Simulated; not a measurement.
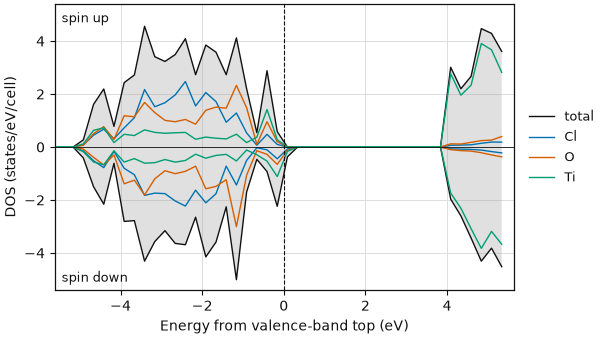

Density of states. Energies are counted from the top of the valence band. The partial curves are projected on Löwdin-orthogonalised atomic shells. Spin-down states are drawn negative.

System: TiClO, space group P1 (No. 1), 6 atoms in the cell, a distorted cell.

Method: DFT with PBE, PAW plane waves, Ueff = 5.92 eV on Ti d, spin-polarised, 5×5×2 k mesh, Fermi-Dirac smearing of 0.1 eV.

Is there a gap at the Fermi level, and how wide?

There is a gap; over the k points computed it is 4.04 eV.

How wide is the upper valence band?

The upper group of valence states starts about 4.9 eV under the valence-band top, with a gap beneath it; it holds about 26 electrons a cell.

Which states form the band edges?

By projected weight, the top eV of the valence band is O (40 %), Ti (40 %) and Cl (20 %); the bottom eV of the conduction band is Ti almost alone.

The atoms aren't at rest in this cell (largest force 3.8 eV/Å), so the relaxed material can differ. The cell is at 9 GPa in this functional.

Run time: the run behind this (6 atoms in its input) took 93 s on one thread (processor not recorded). The program was a development build.
